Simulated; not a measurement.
The system is W wire along [111], 10 atoms a period.

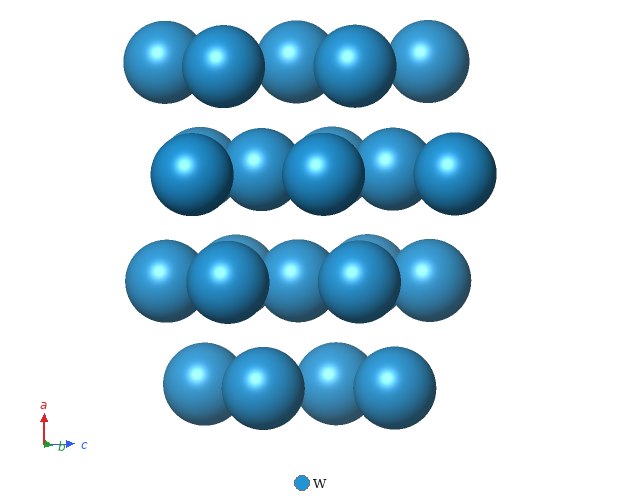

The structure (tungsten blue). 1×1×2 cells are drawn. Some periodic images of atoms are drawn too.

The cell holds 10 atoms: 10 W. Cell: a = 13.525 Å, b = 13.271 Å, c = 2.676 Å, α = 90.0°, β = 90.0°, γ = 90.0°. Vacuum lies along a and b. The structure's axis is c.

```xyz
10
Lattice="13.5250 0.0000 0.0000 0.0000 13.2710 0.0000 0.0000 0.0000 2.6762" Properties=species:S:1:pos:R:3
W     5.6277    5.9715    0.0269
W     7.8482    9.7780    2.6554
W     3.5276    4.7420    0.9805
W     5.6532    8.5279    0.8930
W     7.8714    4.7431    0.8911
W     9.9970    8.5290    0.8036
W     3.4878    7.2250    1.8056
W     5.6764    3.4930    1.8048
W     7.8969    7.2995    1.7572
W    10.0368    6.0460    2.6547
```

Method: DFT PBE, plane waves, PAW; bands of a perfect wire; PAW set soft_1. Settings: cutoff 420 eV, 1×1×30 k-mesh, smearing width 0.05 eV, PAW set soft 1. Spin-orbit coupling is left out.

What does the calculation give for the electronic bands?

An even count of 140 valence electrons could fill 70 bands, but bands overlap in energy here, so the system is a metal. Of the bands kept, 8 cross the Fermi level on this path.

The electronic bands at the labelled points (eV, zero at the Fermi level):

```csv
point,band 67,band 68,band 69,band 70,band 71,band 72,band 73,band 74
Γ,-0.87,-0.58,-0.44,-0.22,0.20,0.39,0.46,0.51
Z,0.25,0.28,0.33,0.49,0.80,0.88,1.07,1.41
```

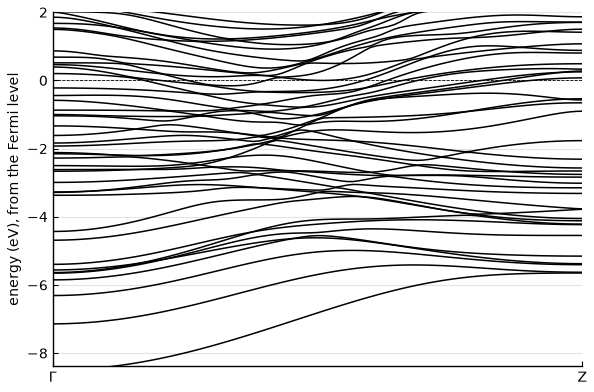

Electronic bands along the path.

Cost of the run (SCF, bands and DOS, PBE, W, 10 atoms, k-mesh 1×1×30, cutoff 420 eV): 46 s of wall time on 4 threads of Intel Xeon Platinum 8488C (Sapphire Rapids), shared host.

[Logs are printed without paths, hosts, clocks, repeated set-up lines and the standing remarks that a program may print on its own settings, such as how far it seeks lower states.]

[Hosts, paths, dates, database ids (printed as entryN), source tags and the programs' standing remarks are cut or masked in the printed files.]
